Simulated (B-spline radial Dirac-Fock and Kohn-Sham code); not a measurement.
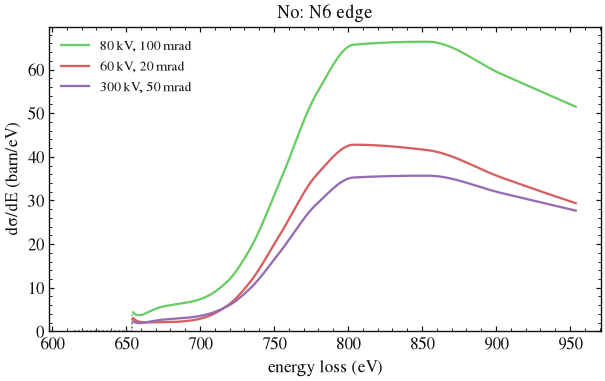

Figure. Energy-differential cross section of an inner-shell edge in electron energy loss, for the beam voltage and collection angle in the key. System: atomic No, N6 (4f5/2) edge at 653.8 eV (a computed orbital energy). The calculation used the first Born approximation on oscillator strengths in a Dirac–Hartree–Slater potential with a Latter tail, continuum alone (no white lines or fine structure) (a radial B-spline solver).

The spectrum shows a delayed maximum about 200 eV above the edge: 4.4 b/eV just above threshold, 66 b/eV at most and 51 b/eV 300 eV higher, for 80 kV, 100 mrad. Integrated over the first 100 eV that is 1170 b. For 60 kV, 20 mrad the peak is 43 b/eV. For 300 kV, 50 mrad the peak is 36 b/eV.
